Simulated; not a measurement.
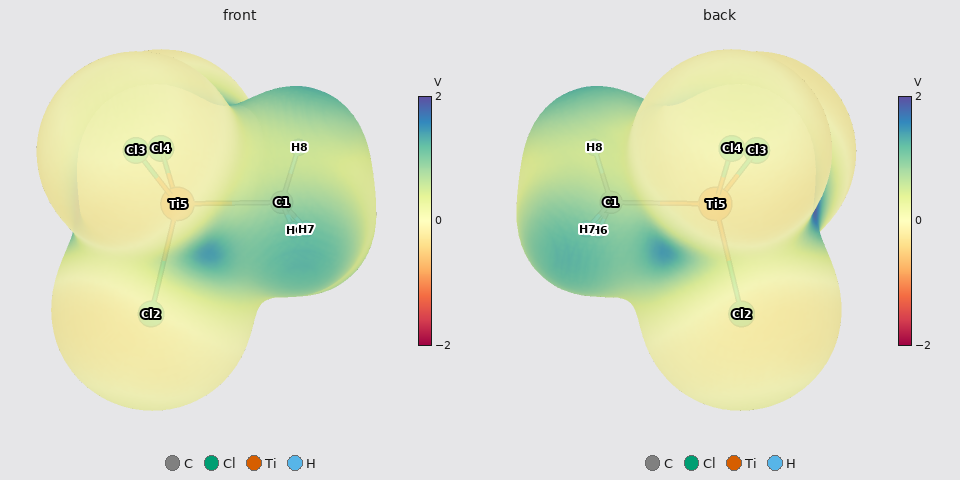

CH3Cl3Ti (SMILES [CH3][Ti]([Cl])([Cl])[Cl]). The molecular electrostatic potential painted on the density surface at 0.002 e/bohr³, seen from the front and from behind; the colour scale runs from red (negative) to blue (positive).

Geometry: PBE0-D4/def2-SVP.

Computed with isolated molecule in a Gaussian basis; Kohn-Sham density functional theory, functional PBE0.

```tsv
atom	x (Å)	y (Å)	z (Å)
C	-0.7328	-0.2077	0.7505
Cl	2.1904	-1.3254	-0.3182
Cl	-0.4053	-0.0746	-2.5376
Cl	1.2951	2.1992	-0.2648
Ti	0.6520	0.1654	-0.6588
H	-1.1037	-1.2351	0.6036
H	-0.2546	-0.1022	1.7379
H	-1.5490	0.5233	0.6315
```

Describe the electrostatic potential map.

The most negative region (about −0.2 V) lies over Cl2, Cl3 and Cl4, the most positive (about +1.6 V) over Ti5.

The run behind this (8 atoms in its input) took 14 s (wall time) on 2 threads of Arm Neoverse V2. The host was shared, and the program was a development build.
